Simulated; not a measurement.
# Nudged elastic band, with input and output: AlB₂NH₃SF

The run: nudged elastic band of AlB₂NH₃SF. Method and program: RKS PBE0-D4/def2-SVP.

It belongs to a series of runs on one base structure; here: band between the two ends. Figures and captions count atoms from 1; the log counts them from 0 in places.

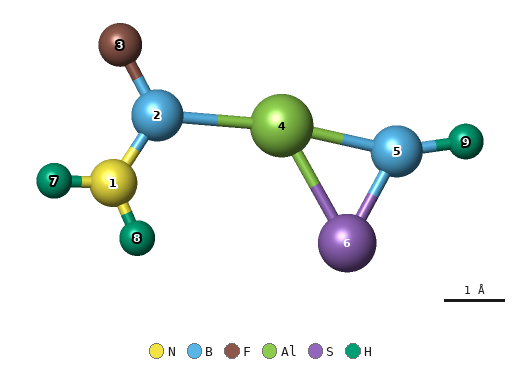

*The input geometry (ball-and-stick view, seen at a tilt; atoms are numbered from 1 in the order of the input). Sticks mark near contacts.*

Bond lengths as drawn: Al–B 2.02 to 2.14 Å, Al–S 2.26 Å, B–F 1.34 Å, B–H 1.20 Å, B–N 1.39 Å, B–S 1.79 Å and H–N 1.01 to 1.02 Å.

### Input
```yaml
crystal:
  periodic: [false, false, false]
  atoms:
    - { symbol: "N", position_ang: [-0.178574, -1.820714, 0.972275] }
    - { symbol: B, position_ang: [0.552176, -0.650969, 1.15768] }
    - { symbol: F, position_ang: [1.379713, -0.573472, 2.210425] }
    - { symbol: Al, position_ang: [0.338756, 0.968967, -0.222765] }
    - { symbol: B, position_ang: [-0.042734, 2.335083, -1.655577] }
    - { symbol: S, position_ang: [-1.047799, 0.895634, -2.009555] }
    - { symbol: H, position_ang: [-0.106471, -2.612831, 1.603641] }
    - { symbol: H, position_ang: [-0.821643, -1.951558, 0.203032] }
    - { symbol: H, position_ang: [0.015174, 3.363661, -2.276256] }
basis:
  gaussian: { orbitals: def2-SVP }
hamiltonian:
  xc: pbe0
  dispersion: d4
neb:
  order_check: false
  images: 5
  f_tol: 0.03
  max_iterations: 60
  initial_path: idpp
  final_atoms:
    - { symbol: "N", position_ang: [-0.18004477, -1.81989035, 0.97309162] }
    - { symbol: B, position_ang: [0.55248266, -0.65109016, 1.15792497] }
    - { symbol: F, position_ang: [1.38301089, -0.57587588, 2.20835167] }
    - { symbol: Al, position_ang: [0.33935899, 0.96949108, -0.22228717] }
    - { symbol: B, position_ang: [-0.04362395, 2.3352373, -1.65536203] }
    - { symbol: S, position_ang: [-1.04219592, 0.89206358, -2.01351391] }
    - { symbol: H, position_ang: [-0.82388886, -1.94925841, 0.20442811] }
    - { symbol: H, position_ang: [-0.10785753, -2.61244058, 1.60390877] }
    - { symbol: H, position_ang: [0.0113565, 3.3655644, -2.27364203] }
```

Hardware: 2 threads of Intel Xeon @ 2.90GHz (Ice Lake), 16 GiB of memory available, shared host.

Command:
```bash
dft run input.yaml --threads 2 --pin off --max-ram 3072MiB --backend cpu --events-out ev --progress --plain --runs-dir out
```

### What the program printed
```
Engine: dft, x86_64-unknown-linux-gnu
Functional definition: PBE0
  parameter a = 0.25
  parameter kappa = 0.804
  parameter beta = 0.06672455060314922
  exchange = (1 - a)*pbe_x(kappa = kappa, mu = beta*pi^2/3) + a*exact_x
  correlation = pbe_c(beta = beta)
1138 factors; integrals over basis functions are off by at most 2.8e-4 eV
mean field evaluation 1: about -23014.2333 eV, gradient 5.4e1 eV
mean field evaluation 2: about -23007.6648 eV, gradient 7.3e1 eV
mean field evaluation 4: about -23020.7326 eV, gradient 3.6e0 eV
mean field evaluation 8: about -23020.8076 eV, gradient 7.6e-2 eV
mean field evaluation 16: about -23020.8076 eV, gradient 2.9e-5 eV
mean field -23020.80764115 eV, -845.9990767483 hartree, gradient 2.9e-5 eV, S^2 0.000000; 0 other end points of the search recorded, 0 dependent functions left out
the calculation of the forces begins
reference -23020.80767034 eV, -845.9990778210 hartree; 29, 29 occupied and 78, 78 virtual orbitals, 1138 factors
1138 factors; integrals over basis functions are off by at most 3.8e-4 eV
mean field evaluation 32: about -23020.8076 eV, gradient 2.9e-5 eV
mean field -23020.80761881 eV, -845.9990759276 hartree, gradient 2.9e-5 eV, S^2 0.000000; 0 other end points of the search recorded, 0 dependent functions left out
[... from here on the field's lines of each further geometry are left out, up to the last ...]
NEB iter   1: max|band force component| = 1.497e0 eV/Å  barrier→ = 1.2574 eV  barrier← = 1.2574 eV  Δτ_max = 0.1917 Å  (198 SCF iters)
NEB iter   2: max|band force component| = 8.576e-1 eV/Å  barrier→ = 1.2065 eV  barrier← = 1.2065 eV  Δτ_max = 0.0662 Å  (169 SCF iters)
NEB iter   3: max|band force component| = 4.480e-1 eV/Å  barrier→ = 1.1770 eV  barrier← = 1.1770 eV  CI = image 3  Δτ_max = 0.0810 Å  (160 SCF iters)
NEB iter   4: max|band force component| = 2.678e-1 eV/Å  barrier→ = 1.1540 eV  barrier← = 1.1540 eV  CI = image 3  Δτ_max = 0.0744 Å  (157 SCF iters)
NEB iter   5: max|band force component| = 4.889e-1 eV/Å  barrier→ = 1.1108 eV  barrier← = 1.1108 eV  CI = image 3  Δτ_max = 0.0392 Å  (163 SCF iters)
NEB iter   6: max|band force component| = 4.655e-1 eV/Å  barrier→ = 1.0932 eV  barrier← = 1.0932 eV  CI = image 3  Δτ_max = 0.0782 Å  (164 SCF iters)
NEB iter   7: max|band force component| = 3.234e-1 eV/Å  barrier→ = 1.0672 eV  barrier← = 1.0672 eV  CI = image 3  Δτ_max = 0.1199 Å  (160 SCF iters)
NEB iter   8: max|band force component| = 1.420e-1 eV/Å  barrier→ = 1.0551 eV  barrier← = 1.0551 eV  CI = image 3  Δτ_max = 0.0582 Å  (157 SCF iters)
NEB iter   9: max|band force component| = 7.659e-2 eV/Å  barrier→ = 1.0515 eV  barrier← = 1.0515 eV  CI = image 3  Δτ_max = 0.1550 Å  (162 SCF iters)
NEB iter  10: max|band force component| = 3.648e-1 eV/Å  barrier→ = 1.0444 eV  barrier← = 1.0444 eV  CI = image 3  Δτ_max = 0.0779 Å  (155 SCF iters)
NEB iter  11: max|band force component| = 3.202e-1 eV/Å  barrier→ = 1.0384 eV  barrier← = 1.0384 eV  CI = image 3  Δτ_max = 0.0778 Å  (161 SCF iters)
NEB iter  12: max|band force component| = 1.754e-1 eV/Å  barrier→ = 1.0335 eV  barrier← = 1.0335 eV  CI = image 3  Δτ_max = 0.0779 Å  (158 SCF iters)
NEB iter  13: max|band force component| = 7.497e-2 eV/Å  barrier→ = 1.0282 eV  barrier← = 1.0282 eV  CI = image 3  Δτ_max = 0.1554 Å  (159 SCF iters)
NEB iter  14: max|band force component| = 1.338e-1 eV/Å  barrier→ = 1.0175 eV  barrier← = 1.0174 eV  CI = image 3  Δτ_max = 0.0779 Å  (155 SCF iters)
NEB iter  15: max|band force component| = 9.636e-2 eV/Å  barrier→ = 1.0119 eV  barrier← = 1.0119 eV  CI = image 3  Δτ_max = 0.0778 Å  (157 SCF iters)
NEB iter  16: max|band force component| = 1.074e-1 eV/Å  barrier→ = 1.0067 eV  barrier← = 1.0067 eV  CI = image 3  Δτ_max = 0.0389 Å  (159 SCF iters)
NEB iter  17: max|band force component| = 8.544e-2 eV/Å  barrier→ = 1.0040 eV  barrier← = 1.0040 eV  CI = image 3  Δτ_max = 0.0779 Å  (161 SCF iters)
NEB iter  18: max|band force component| = 1.030e-1 eV/Å  barrier→ = 0.9992 eV  barrier← = 0.9992 eV  CI = image 3  Δτ_max = 0.0389 Å  (155 SCF iters)
NEB iter  19: max|band force component| = 7.350e-2 eV/Å  barrier→ = 0.9968 eV  barrier← = 0.9968 eV  CI = image 3  Δτ_max = 0.0778 Å  (160 SCF iters)
NEB iter  20: max|band force component| = 6.642e-2 eV/Å  barrier→ = 0.9928 eV  barrier← = 0.9928 eV  CI = image 3  Δτ_max = 0.1554 Å  (158 SCF iters)
NEB iter  21: max|band force component| = 5.293e-2 eV/Å  barrier→ = 0.9867 eV  barrier← = 0.9866 eV  CI = image 3  Δτ_max = 0.1554 Å  (158 SCF iters)
NEB iter  22: max|band force component| = 8.733e-2 eV/Å  barrier→ = 0.9851 eV  barrier← = 0.9851 eV  CI = image 3  Δτ_max = 0.0393 Å  (158 SCF iters)
NEB iter  23: max|band force component| = 1.429e-1 eV/Å  barrier→ = 0.9853 eV  barrier← = 0.9853 eV  CI = image 3  Δτ_max = 0.0151 Å  (155 SCF iters)
NEB iter  24: max|band force component| = 3.676e-2 eV/Å  barrier→ = 0.9840 eV  barrier← = 0.9840 eV  CI = image 3  Δτ_max = 0.0196 Å  (135 SCF iters)
the calculation of the forces begins
reference -23020.79205143 eV, -845.9985038369 hartree; 29, 29 occupied and 78, 78 virtual orbitals, 1138 factors
1138 factors; integrals over basis functions are off by at most 5.2e-4 eV
mean field -23019.82718878 eV, -845.9630457885 hartree, gradient 1.5e-5 eV, S^2 0.000000; 1 other end points of the search recorded, 0 dependent functions left out
the calculation of the forces begins
reference -23019.82721803 eV, -845.9630468634 hartree; 29, 29 occupied and 78, 78 virtual orbitals, 1138 factors
NEB iter  25: max|band force component| = 2.129e-2 eV/Å  barrier→ = 0.9838 eV  barrier← = 0.9838 eV  CI = image 3  Δτ_max = 0.0000 Å  (294 SCF iters)
```

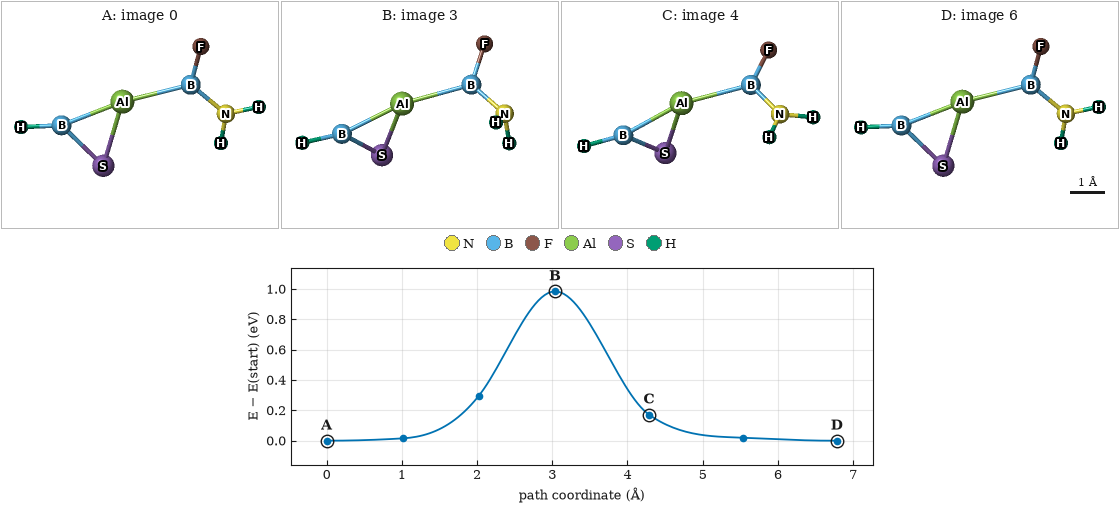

*Images of the last band (counted from 0; ball-and-stick, seen at a tilt) above the energy along the path; the line is a cubic interpolation that uses the forces.*

The highest image is number 3, 0.984 eV above the start and 0.984 eV above the end (the climbing image); start and end have the same energy. The path is 6.78 Å long. The band converged in 25 iterations.

```
Total energy: -23020.00164631 eV, -845.9694569845 hartree
Atom 0 at     0.129317    -2.102667     0.873523 Å, force     0.002923    -0.001483    -0.016115 eV/Å
Atom 1 at     0.940306    -0.914681     0.701581 Å, force    -0.003060    -0.000748     0.008167 eV/Å
Atom 2 at     2.233703    -0.990780     0.989503 Å, force     0.001258     0.001400    -0.000349 eV/Å
Atom 3 at     0.182890     0.964013    -0.007327 Å, force    -0.005332     0.000728    -0.008925 eV/Å
Atom 4 at    -0.756396     2.509973    -0.916980 Å, force     0.002417     0.004872     0.017714 eV/Å
Atom 5 at    -0.404421     1.296303    -2.171238 Å, force     0.003071    -0.006604    -0.003105 eV/Å
Atom 6 at    -0.632165    -1.980031     1.539993 Å, force     0.001114     0.005023     0.003036 eV/Å
Atom 7 at    -0.303277    -2.404399     0.000186 Å, force    -0.001559    -0.003445     0.005713 eV/Å
Atom 8 at    -1.301358     3.576071    -1.026341 Å, force    -0.000831     0.000259    -0.006136 eV/Å
Dipole moment:    -0.236099    -0.272851     0.289105 e Å
this run last wrote the band of iteration 25 to [file]
```

### The last band as extended XYZ (Å, eV, eV/Å)
```
9
Properties=species:S:1:pos:R:3:forces:R:3 image=0 energy=-23020.98546
N    -0.1786   -1.8207    0.9723   -0.0037   0.0004  -0.0050
B     0.5522   -0.6510    1.1577    0.0000  -0.0030   0.0022
F     1.3797   -0.5735    2.2104    0.0002  -0.0008   0.0002
Al    0.3388    0.9690   -0.2228   -0.0020   0.0027  -0.0049
B    -0.0427    2.3351   -1.6556   -0.0033  -0.0037   0.0004
S    -1.0478    0.8956   -2.0096    0.0044   0.0041   0.0024
H    -0.1065   -2.6128    1.6036    0.0017   0.0010   0.0017
H    -0.8216   -1.9516    0.2030    0.0024   0.0005   0.0027
H     0.0152    3.3637   -2.2763    0.0005  -0.0013   0.0003
9
Properties=species:S:1:pos:R:3:forces:R:3 image=1 energy=-23020.97029
N    -0.1803   -1.8594    0.9855    0.0154   0.0091  -0.0038
B     0.6668   -0.7538    0.9958   -0.0157   0.0103   0.0208
F     1.7092   -0.7627    1.8412   -0.0057  -0.0003  -0.0018
Al    0.2699    0.9535   -0.2267   -0.0040  -0.0020   0.0002
B    -0.2950    2.4663   -1.4338    0.0102   0.0019  -0.0068
S    -0.5718    0.9353   -2.3214   -0.0158  -0.0020   0.0043
H    -0.0365   -2.6512    1.6046    0.0108  -0.0179  -0.0107
H    -0.9601   -1.9607    0.3509   -0.0041  -0.0017   0.0025
H    -0.5135    3.5864   -1.8133    0.0090   0.0026  -0.0047
9
Properties=species:S:1:pos:R:3:forces:R:3 image=2 energy=-23020.68894
N    -0.0875   -1.8791    0.8931   -0.0798   0.1349  -0.1105
B     0.8855   -0.8743    0.7694    0.0026   0.0266  -0.0098
F     1.9957   -0.9351    1.5108   -0.1131   0.0500   0.2779
Al    0.3281    0.9046   -0.2463    0.0904  -0.0474  -0.1553
B    -0.5737    2.4654   -1.1581    0.0231   0.0024  -0.0368
S    -0.3302    1.1815   -2.3788   -0.0633   0.0140  -0.0882
H    -0.2920   -2.3756    1.7489    0.4059  -0.4371   0.0932
H    -0.7515   -2.0761    0.1594   -0.2870   0.2533   0.0073
H    -1.0858    3.5425   -1.3157    0.0210   0.0034   0.0223
9
Properties=species:S:1:pos:R:3:forces:R:3 image=3 energy=-23020.00162
N     0.1293   -2.1027    0.8735    0.0029  -0.0015  -0.0161
B     0.9403   -0.9147    0.7016   -0.0031  -0.0007   0.0082
F     2.2337   -0.9908    0.9895    0.0013   0.0014  -0.0003
Al    0.1829    0.9640   -0.0073   -0.0053   0.0007  -0.0089
B    -0.7564    2.5100   -0.9170    0.0024   0.0049   0.0177
S    -0.4044    1.2963   -2.1712    0.0031  -0.0066  -0.0031
H    -0.6322   -1.9800    1.5400    0.0011   0.0050   0.0030
H    -0.3033   -2.4044    0.0002   -0.0016  -0.0034   0.0057
H    -1.3014    3.5761   -1.0263   -0.0008   0.0003  -0.0061
9
Properties=species:S:1:pos:R:3:forces:R:3 image=4 energy=-23020.81340
N     0.1005   -1.9809    0.7219   -0.0586   0.0743  -0.0095
B     0.9516   -0.8859    0.5511   -0.0243   0.0254   0.0073
F     2.2656   -1.1053    0.4114   -0.0194  -0.0491  -0.1715
Al    0.1171    1.0360    0.1675   -0.0240   0.0254   0.0445
B    -0.8713    2.5974   -0.6526    0.0077   0.0327   0.0245
S    -0.5186    1.4605   -1.9751    0.0242   0.0116   0.0322
H    -0.8610   -1.9011    1.0149   -0.1647   0.0835  -0.1902
H     0.3493   -2.9197    0.4411    0.2650  -0.2251   0.2590
H    -1.4447    3.6529   -0.6971   -0.0058   0.0213   0.0038
9
Properties=species:S:1:pos:R:3:forces:R:3 image=5 energy=-23020.96602
N     0.2212   -2.0710    0.4924    0.0025  -0.0020  -0.0008
B     0.9943   -0.9192    0.3665   -0.0055  -0.0026  -0.0046
F     2.3239   -1.0342    0.5125    0.0046   0.0022   0.0081
Al    0.1250    0.9944   -0.0199   -0.0012   0.0000  -0.0016
B    -0.8445    2.7129   -0.4392   -0.0001   0.0011  -0.0040
S    -1.3944    1.4813   -1.6166   -0.0131  -0.0019   0.0053
H    -0.7802   -2.0946    0.3608   -0.0001  -0.0015  -0.0114
H     0.6382   -2.9765    0.6852    0.0037  -0.0002   0.0076
H    -1.1948    3.8606   -0.3588    0.0092   0.0050   0.0013
9
Properties=species:S:1:pos:R:3:forces:R:3 image=6 energy=-23020.98545
N    -0.1823   -1.8188    0.9747    0.0010   0.0070   0.0000
B     0.5522   -0.6510    1.1581    0.0026  -0.0070  -0.0050
F     1.3834   -0.5763    2.2080    0.0000   0.0017   0.0047
Al    0.3408    0.9688   -0.2233   -0.0057   0.0013  -0.0071
B    -0.0409    2.3340   -1.6572   -0.0075  -0.0058   0.0019
S    -1.0420    0.8921   -2.0136    0.0105   0.0098   0.0064
H    -0.8268   -1.9478    0.2065   -0.0030  -0.0024  -0.0010
H    -0.1110   -2.6110    1.6061    0.0011   0.0007   0.0002
H     0.0153    3.3637   -2.2763    0.0010  -0.0052  -0.0002
```

### Summary

- outcome: converged
- highest image above the start: 0.984 eV
- highest image above the end: 0.984 eV
- wall time: 8.4 min (CPU time 15 min)
- peak memory: 0.27 GiB

### Remarks

Whether the highest image is a saddle point, and of what order, was not checked.
